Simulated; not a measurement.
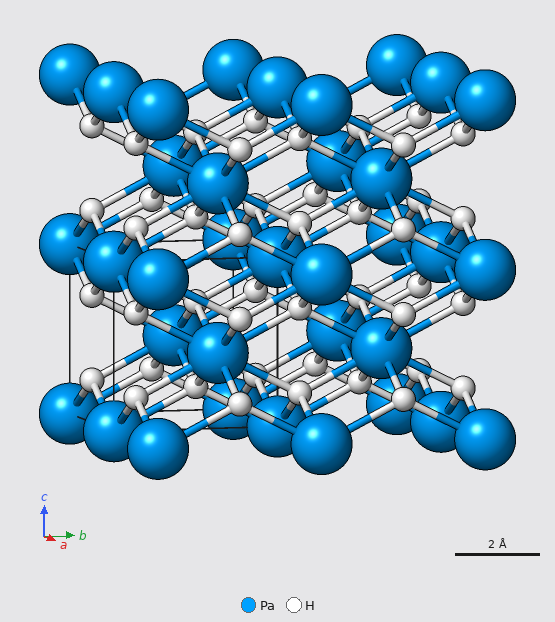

*The structure as given in the input (ball-and-stick view of the cell 2 times as large as that of the calculation, set on its symmetry axes, repeated 2 × 2 × 2, seen slightly off an axis).*

**Geometry relaxation, with input and output: PaH₂ (part 1 of 2)**

The run: geometry relaxation of PaH₂ (3 atoms in the cell). Method and program: DFT PBEsol, scalar-relativistic, plane waves, PAW, spin-polarised.

The structure was built on a prototype by a generator; it need not be a known phase. It belongs to a series of runs on one base structure; here: volume × 1.040.

### What the program printed
```
Warning: where an SCF of this run starts from atoms to list the orders of its open shells, Pa (site 0, from 0) starts with 1.24 μB on its 5f shell, in the place of the 0.05 μB that the deck gives it: an open f shell starts with all that it can hold by Hund's first rule. To start from spheres of the given moment, type scf.initial_density.shell_occupations: []
Pa: projections on atomic orbitals take those of the free atom [Xe 4f14 5d10] 5f2 6s2 6p6 6d1 7s2, of charge +0.00 (hamiltonian.pseudopotentials.projection_atoms); the dataset's partial waves leave at most 6.5e-5 of an orbital's norm unspanned inside its sphere
band count auto-derived: 17 (N_el = 15.0; filled up to band 8; 12 by the electrons, moments and atoms)
Engine: dft, aarch64-unknown-linux-gnu
Pseudopotentials: kind: paw
Pseudopotential: Pa, paw, valence charge 13, recommended cutoff 420 eV (normal), Pa.paw
Pseudopotential: H, paw, valence charge 1, recommended cutoff 420 eV (normal), H.paw
Functional definition: PBEsol
  exchange = pbesol_x
  correlation = pbesol_c
Crystal: 3 atoms, lattice volume = 33.273 Å³
Basis set: ecut = 420 eV, 643 PW (Γ), exchange–correlation on 48×48×48 points (8 copies of the dense FFT grid, shifted against one another)
Bands: 17, of which v1, the nominal top of the filled ones, is band 8 counted from 1 (7 counted from 0)
Symmetry: 16 space group operations
Space group: I4/mmm (ITA 139), of the structure as read, at distance tolerance 3.2e-5 Å
Magnetic group: BNS 139.531 (UNI 1191), of the structure as read, at distance tolerance 3.2e-5 Å
k-points: 163 of 1728
Non-local potential: Pa, projectors of the file, l = 0: 3, l = 1: 2, l = 2: 2, l = 3: 3
Non-local potential: H, projectors of the file, l = 0: 2, l = 1: 1
PAW form: soft (Blöchl's): semilocal exchange-correlation on the pseudo side does not see the compensation charge
PAW frozen core: Pa, regenerated for the run's functional, and the local potential with it (the file was generated under x = pbe(κ = 0.804, μ = 0.2195149727645171), c = pbe(β = 0.06672455060314922))
PAW one-centre angular grid: Pa, 590 points (default); XC on 64 Gauss nodes
PAW one-centre angular grid: H, 110 points (default); XC on 64 Gauss nodes
Initial density: superposition of atomic densities (chi_scale 0.1, normalization cell, long waves kept (reshape's long-wave potential 0.00 eV rms))
Starting moments: Σ|m| = 0.05 μB on 1 of 3 sites
Initial wavefunctions: pseudopotential atomic-orbital guess
Functional: x = pbesol(κ = 0.804, μ = 0.12345679012345678), c = pbesol(β = 0.046)
SCF iter   1: F=—  HF=-13500.037660 eV  |F-HF|=—  |Δ(HF+E_count)|=         —  Δρ=7.74e-2 (↑7.74e-2 ↓3.72e-2)  dr2=2.55e0  dr2_m=6.52e-1  M=0.229 μB ∫|m|=0.241 μB  β_m=0.30  ethr=3.10e-3  ⟨swp⟩=6.0  Hψ=26288  notcnv=0  defer=5
Mixer restart at iter 1: flushing history
preconditioner: auto → Kerker (q_TF=auto, 2.389 Å⁻¹)  [metal: Δε(μ)=0.003 eV  Ē_g=12.640 eV  σ=0.050 eV  W_gap=0.04  n_scr=12 (ndim 8)  ℏωp=23.2 eV  f_vac=0.000  D(μ)=2.94/eV (n_scr^D=42)]
spin=Collinear: Kerker preconditioning applied to the charge; magnetization (m = ρ↑ − ρ↓) channel mixes plain (no charge-response kernel on spin).
SCF iter   2: F=—  HF=-13499.605678 eV  |F-HF|=—  |Δ(HF+E_count)|=   4.32e-1  Δρ=5.61e-2 (↑5.61e-2 ↓2.64e-2)  dr2=1.34e0  dr2_m=3.46e-1  M=0.179 μB ∫|m|=0.190 μB  β_m=0.65  ethr=3.10e-3  ⟨swp⟩=2.0  Hψ=10661  notcnv=0  defer=531
SCF iter   3: F=—  HF=-13499.039819 eV  |F-HF|=—  |Δ(HF+E_count)|=   5.66e-1  Δρ=3.95e-3 (↑3.12e-3 ↓3.95e-3)  dr2=5.68e-3  dr2_m=6.17e-4  M=0.041 μB ∫|m|=0.046 μB  β_m=0.82  ethr=3.10e-3  ⟨swp⟩=2.9  Hψ=11338  notcnv=0  defer=531
SCF iter   4: F=—  HF=-13499.068011 eV  |F-HF|=—  |Δ(HF+E_count)|=   2.82e-2  Δρ=2.46e-3 (↑1.28e-3 ↓2.46e-3)  dr2=3.86e-3  dr2_m=2.11e-4  M=0.020 μB ∫|m|=0.022 μB  β_m=0.91  ethr=3.79e-5  ⟨swp⟩=2.2  Hψ=13006  notcnv=0  defer=648
SCF iter   5: F=—  HF=-13499.082652 eV  |F-HF|=—  |Δ(HF+E_count)|=   1.46e-2  Δρ=1.38e-3 (↑8.13e-4 ↓1.38e-3)  dr2=1.78e-3  dr2_m=3.78e-5  M=0.008 μB ∫|m|=0.008 μB  β_m=0.96  ethr=2.57e-5  ⟨swp⟩=2.0  Hψ=10409  notcnv=0  defer=648
SCF iter   6: F=—  HF=-13499.085727 eV  |F-HF|=—  |Δ(HF+E_count)|=   3.07e-3  Δρ=2.06e-4 (↑1.88e-4 ↓2.06e-4)  dr2=3.75e-5  dr2_m=7.28e-8  M=-0.000 μB ∫|m|=0.000 μB  β_m=0.98  ethr=1.18e-5  ⟨swp⟩=2.0  Hψ=10436  notcnv=0  defer=648
SCF iter   7: F=—  HF=-13499.085817 eV  |F-HF|=—  |Δ(HF+E_count)|=   9.00e-5  Δρ=5.06e-5 (↑2.86e-5 ↓5.06e-5)  dr2=1.90e-6  dr2_m=1.94e-7  M=0.000 μB ∫|m|=0.000 μB  β_m=0.99  ethr=2.50e-7  ⟨swp⟩=2.0  Hψ=8054  notcnv=0  defer=648
SCF iter   8: F=—  HF=-13499.085816 eV  |F-HF|=—  |Δ(HF+E_count)|=   3.10e-7  Δρ=9.30e-6 (↑9.30e-6 ↓8.42e-6)  dr2=1.00e-7  dr2_m=4.66e-10  M=0.000 μB ∫|m|=0.000 μB  β_m=0.99  ethr=1.27e-8  ⟨swp⟩=2.0  Hψ=8015  notcnv=0  defer=648
SCF iter   9: F=—  HF=-13499.085817 eV  |F-HF|=—  |Δ(HF+E_count)|=   3.60e-7  Δρ=4.59e-6 (↑4.59e-6 ↓2.23e-6)  dr2=1.58e-8  dr2_m=6.27e-10  M=0.000 μB ∫|m|=0.000 μB  β_m=1.00  ethr=6.67e-10  ⟨swp⟩=2.0  Hψ=8028  notcnv=0  defer=648
iter 10 did not close the SCF: its close was put off for a magnetic moment that had not settled (scf_convergence_deferred on its scf_iter line)
SCF iter  10: F=-13499.085817 eV  HF=-13499.085817 eV  |F-HF|=1.41e-9  |Δ(HF+E_count)|=   4.39e-8  Δρ=1.47e-6 (↑1.47e-6 ↓8.01e-7)  dr2=1.90e-9  dr2_m=5.72e-11  M=0.000 μB ∫|m|=0.000 μB  β_m=1.00  ethr=1.06e-10  ⟨swp⟩=10.6  Hψ=32296  notcnv=0
SCF iter  11: F=-13499.085817 eV  HF=-13499.085817 eV  |F-HF|=1.35e-10  |Δ(HF+E_count)|=  3.06e-10  Δρ=4.12e-7 (↑2.76e-7 ↓4.12e-7)  dr2=1.88e-10  dr2_m=2.29e-12  M=0.000 μB ∫|m|=0.000 μB  ethr=1.27e-11  ⟨swp⟩=4.2  Hψ=21860  notcnv=0
WARN: the starting moments were not kept: the SCF closed with an absolute magnetisation of 4.6e-6 μB, where they sum to 0.05 μB in size (1 site). That is at most 0.1 of that sum. Measured as dr2_m measures the in/out step, that magnetisation stands 6.1e-12 eV from none, at or under the dr2_threshold of 1.0e-7 eV: it is no larger than a step whose dr2_m would equal this threshold. The system may hold no moment; this SCF shows only that its start led to no more than that. To try another start: raise the starting moments (crystal.atoms[].spin, magnetization.per_species, magnetization.initial_magnetization, or on a non-collinear deck that types none of these the spinor_matrix: blocks that start its atoms; where the total moment is fixed, keep their sum and leave initial_magnetization as it is; typed ones take the place of any that the run laid by itself, positive ones on a crystal's lanthanoids without a Hubbard term where scf.initial_density.shell_occupations: [] is typed) or, if the notice of its spin-set hold's release reads "site moments contracting" or "site moments show no strong build", lengthen the hold (scf.mixing.spin_hold: { on: { confirm: 4 } }). Each may lead to a state that holds a moment. A second SCF, from the converged charge density, with the starting moments and any scf.initial_density.shell_occupations laid on it anew, would have followed, and was not run: the deck does not ask for one (magnetization.retry_lost_moments is false, the default). To let it run, set magnetization.retry_lost_moments: true and run the deck again, where that key's refused combinations let it; where memory then withholds it, that run's warning says so.
SCF 1 converged in 11 iterations: F = -13499.085817 eV  dr2 = 1.88e-10
  greatest PAW one-centre occupation: 0.985 electrons in one spin orbital (limit 2), on the Pa atom at site 0 (counted from 0), in its partial waves of l = 0
relax step   1: F+E_penalty+E_count = -13499.08581679 eV  Δ(F+E_penalty+E_count) = +0.000e0 eV  max|allowed force component| = 2.168e-19 eV/Å  Δτ_max = 0.0000 Å  P = -3.840 GPa  Ω = 33.273 Å³  fix = [volume]  reactions: volume -3.840 GPa  (11 SCF iters, dr2 threshold 1.00e-7 eV, accepted)
Initial density: handed on by an earlier stage of this run
Starting moments: Σ|m| = 0.05 μB on 1 of 3 sites; this step starts from the density that it was given
Initial wavefunctions: those handed on with the density
iter 1 solved again at ethr=2.14e-6 eV; its pass at ethr=3.10e-3 eV (dr2=3.21e-4 eV) is discarded
SCF iter   1: F=—  HF=-13499.086087 eV  |F-HF|=—  |Δ(HF+E_count)|=         —  Δρ=6.18e-4 (↑6.13e-4 ↓6.18e-4)  dr2=3.26e-4  dr2_m=4.04e-8  M=-0.000 μB ∫|m|=0.000 μB  β_m=0.65  ethr=2.14e-6  ⟨swp⟩=2.1  Hψ=37203  notcnv=0
preconditioner: auto → Kerker (q_TF=auto, 2.389 Å⁻¹)  [metal: Δε(μ)=0.003 eV  Ē_g=12.580 eV  σ=0.050 eV  W_gap=0.04  n_scr=12 (ndim 8)  ℏωp=23.2 eV  f_vac=0.000  D(μ)=2.89/eV (n_scr^D=42)]
spin=Collinear: Kerker preconditioning applied to the charge; magnetization (m = ρ↑ − ρ↓) channel mixes plain (no charge-response kernel on spin).
SCF iter   2: F=—  HF=-13499.086027 eV  |F-HF|=—  |Δ(HF+E_count)|=   5.97e-5  Δρ=2.58e-4 (↑2.55e-4 ↓2.58e-4)  dr2=5.85e-5  dr2_m=9.28e-9  M=-0.000 μB ∫|m|=0.000 μB  β_m=0.65  ethr=2.14e-6  ⟨swp⟩=1.7  Hψ=5876  notcnv=0
SCF iter   3: F=—  HF=-13499.086019 eV  |F-HF|=—  |Δ(HF+E_count)|=   8.62e-6  Δρ=3.93e-5 (↑3.93e-5 ↓3.91e-5)  dr2=8.41e-7  dr2_m=5.45e-10  M=-0.000 μB ∫|m|=0.000 μB  β_m=0.82  ethr=3.90e-7  ⟨swp⟩=2.0  Hψ=6191  notcnv=0
SCF iter   4: F=—  HF=-13499.086019 eV  |F-HF|=—  |Δ(HF+E_count)|=   5.36e-7  Δρ=4.35e-6 (↑4.35e-6 ↓3.60e-6)  dr2=2.07e-8  dr2_m=1.35e-10  M=-0.000 μB ∫|m|=0.000 μB  β_m=0.88  ethr=5.61e-9  ⟨swp⟩=2.6  Hψ=7964  notcnv=0
SCF iter   5: F=-13499.086019 eV  HF=-13499.086019 eV  |F-HF|=1.30e-8  |Δ(HF+E_count)|=   2.09e-8  Δρ=3.20e-6 (↑3.20e-6 ↓2.89e-6)  dr2=1.58e-8  dr2_m=1.13e-11  M=-0.000 μB ∫|m|=0.000 μB  ethr=1.38e-10  ⟨swp⟩=5.0  Hψ=23775  notcnv=0
the starting moments were not kept: the SCF closed with an absolute magnetisation of 1.3e-5 μB, where they sum to 0.05 μB in size (1 site). That is at most 0.1 of that sum. Measured as dr2_m measures the in/out step, that magnetisation stands 5.5e-11 eV from none, at or under the dr2_threshold of 3.0e-7 eV: it is no larger than a step whose dr2_m would equal this threshold.
SCF 2 converged in 5 iterations: F = -13499.086019 eV  dr2 = 1.58e-8
relax step   2: F+E_penalty+E_count = -13499.08601916 eV  Δ(F+E_penalty+E_count) = -2.024e-4 eV  max|allowed force component| = 9.035e-20 eV/Å  Δτ_max = 0.0000 Å  P = -3.043 GPa  Ω = 33.273 Å³  energy of the carried Pulay correction = +8.901e-6 eV  fix = [volume]  reactions: volume -3.043 GPa  (5 SCF iters, dr2 threshold 3.00e-7 eV, accepted)
iter 1 solved again at ethr=4.43e-7 eV; its pass at ethr=3.10e-3 eV (dr2=6.65e-5 eV) is discarded
SCF iter   1: F=—  HF=-13499.086774 eV  |F-HF|=—  |Δ(HF+E_count)|=         —  Δρ=2.84e-4 (↑2.82e-4 ↓2.84e-4)  dr2=6.90e-5  dr2_m=8.69e-9  M=0.000 μB ∫|m|=0.000 μB  β_m=0.65  ethr=4.43e-7  ⟨swp⟩=2.3  Hψ=34883  notcnv=0
preconditioner: auto → Kerker (q_TF=auto, 2.389 Å⁻¹)  [metal: Δε(μ)=0.005 eV  Ē_g=12.555 eV  σ=0.050 eV  W_gap=0.06  n_scr=12 (ndim 8)  ℏωp=23.2 eV  f_vac=0.000  D(μ)=2.66/eV (n_scr^D=26)]
spin=Collinear: Kerker preconditioning applied to the charge; magnetization (m = ρ↑ − ρ↓) channel mixes plain (no charge-response kernel on spin).
SCF iter   2: F=—  HF=-13499.086761 eV  |F-HF|=—  |Δ(HF+E_count)|=   1.31e-5  Δρ=1.17e-4 (↑1.16e-4 ↓1.17e-4)  dr2=1.19e-5  dr2_m=2.00e-9  M=0.000 μB ∫|m|=0.000 μB  β_m=0.65  ethr=4.43e-7  ⟨swp⟩=1.9  Hψ=6015  notcnv=0
SCF iter   3: F=—  HF=-13499.086759 eV  |F-HF|=—  |Δ(HF+E_count)|=   1.84e-6  Δρ=1.83e-5 (↑1.83e-5 ↓1.82e-5)  dr2=2.17e-7  dr2_m=9.76e-11  M=0.000 μB ∫|m|=0.000 μB  β_m=0.82  ethr=7.96e-8  ⟨swp⟩=2.0  Hψ=6091  notcnv=0
SCF iter   4: F=-13499.086759 eV  HF=-13499.086759 eV  |F-HF|=7.77e-8  |Δ(HF+E_count)|=   1.71e-7  Δρ=8.24e-6 (↑8.24e-6 ↓8.00e-6)  dr2=1.01e-7  dr2_m=6.95e-12  M=0.000 μB ∫|m|=0.000 μB  ethr=1.45e-9  ⟨swp⟩=6.0  Hψ=25545  notcnv=0
the starting moments were not kept: the SCF closed with an absolute magnetisation of 8.1e-6 μB, where they sum to 0.05 μB in size (1 site). That is at most 0.1 of that sum. Measured as dr2_m measures the in/out step, that magnetisation stands 2.1e-11 eV from none, at or under the dr2_threshold of 3.0e-7 eV: it is no larger than a step whose dr2_m would equal this threshold.
SCF 3 converged in 4 iterations: F = -13499.086759 eV  dr2 = 1.01e-7
relax step   3: F+E_penalty+E_count = -13499.08675879 eV  Δ(F+E_penalty+E_count) = -7.396e-4 eV  max|allowed force component| = 1.988e-19 eV/Å  Δτ_max = 0.0000 Å  P = -3.412 GPa  Ω = 33.273 Å³  energy of the carried Pulay correction = +4.779e-6 eV  fix = [volume]  reactions: volume -3.412 GPa  (4 SCF iters, dr2 threshold 3.00e-7 eV, accepted)
Initial wavefunctions: pseudopotential atomic-orbital guess (no wavefunctions were taken with the density)
iter 1 solved again at ethr=1.43e-8 eV; its pass at ethr=3.10e-3 eV (dr2=2.14e-6 eV) is discarded
SCF iter   1: F=—  HF=-13499.086765 eV  |F-HF|=—  |Δ(HF+E_count)|=         —  Δρ=1.16e-5 (↑1.16e-5 ↓1.15e-5)  dr2=3.36e-8  dr2_m=1.65e-11  M=0.000 μB ∫|m|=0.000 μB  β_m=0.65  ethr=1.43e-8  ⟨swp⟩=4.0  Hψ=44180  notcnv=0
preconditioner: auto → Kerker (q_TF=auto, 2.389 Å⁻¹)  [metal: Δε(μ)=0.005 eV  Ē_g=12.556 eV  σ=0.050 eV  W_gap=0.06  n_scr=12 (ndim 8)  ℏωp=23.2 eV  f_vac=0.000  D(μ)=2.66/eV (n_scr^D=26)]
spin=Collinear: Kerker preconditioning applied to the charge; magnetization (m = ρ↑ − ρ↓) channel mixes plain (no charge-response kernel on spin).
SCF iter   2: F=—  HF=-13499.086765 eV  |F-HF|=—  |Δ(HF+E_count)|=   4.92e-7  Δρ=4.79e-6 (↑4.79e-6 ↓4.70e-6)  dr2=7.68e-9  dr2_m=6.23e-12  M=0.000 μB ∫|m|=0.000 μB  β_m=0.65  ethr=2.24e-10  ⟨swp⟩=2.5  Hψ=7523  notcnv=0
SCF iter   3: F=—  HF=-13499.086766 eV  |F-HF|=—  |Δ(HF+E_count)|=   1.27e-8  Δρ=6.45e-7 (↑6.45e-7 ↓6.04e-7)  dr2=3.26e-10  dr2_m=6.16e-13  M=0.000 μB ∫|m|=0.000 μB  β_m=0.82  ethr=5.12e-11  ⟨swp⟩=2.4  Hψ=7690  notcnv=0
SCF iter   4: F=—  HF=-13499.086766 eV  |F-HF|=—  |Δ(HF+E_count)|=  8.91e-11  Δρ=7.85e-8 (↑7.05e-8 ↓7.85e-8)  dr2=2.68e-12  dr2_m=1.35e-13  M=0.000 μB ∫|m|=0.000 μB  β_m=0.90  ethr=2.18e-12  ⟨swp⟩=2.0  Hψ=8005  notcnv=0
SCF iter   5: F=-13499.086766 eV  HF=-13499.086766 eV  |F-HF|=1.82e-12  |Δ(HF+E_count)|=  1.09e-11  Δρ=6.36e-8 (↑5.54e-8 ↓6.36e-8)  dr2=4.88e-12  dr2_m=8.52e-15  M=0.000 μB ∫|m|=0.000 μB  ethr=1.00e-12  ⟨swp⟩=3.4  Hψ=17519  notcnv=0
the starting moments were not kept: the SCF closed with an absolute magnetisation of 3.2e-7 μB, where they sum to 0.05 μB in size (1 site). That is at most 0.1 of that sum. Measured as dr2_m measures the in/out step, that magnetisation stands 3.2e-14 eV from none, at or under the dr2_threshold of 1.2e-10 eV: it is no larger than a step whose dr2_m would equal this threshold.
SCF 4 converged in 5 iterations: F = -13499.086766 eV  dr2 = 4.88e-12
relax step   4: F+E_penalty+E_count = -13499.08676550 eV  Δ(F+E_penalty+E_count) = -6.716e-6 eV  max|allowed force component| = 1.626e-19 eV/Å  Δτ_max = 0.0000 Å  P = -3.409 GPa  Ω = 33.273 Å³  fix = [volume]  reactions: volume -3.409 GPa  stress off target by 1.59e-2 GPa on what of the cell is left free  SCF on the basis re-selected at this cell (its energy is not comparable with the rows above)  (5 SCF iters)
```

Timing: a run of the PBEsol fixed-volume relaxation behind this (3 atoms in its input) took 21 s of wall time on 4 threads of Arm Neoverse N1, with a peak memory of 0.5 GiB. The command was `dft run input.yaml --threads 4 --pin off --max-ram 4096MiB --backend cpu --events-out ev --progress --plain --runs-dir out`. The host was shared, so the time is rough. The program was a development build.
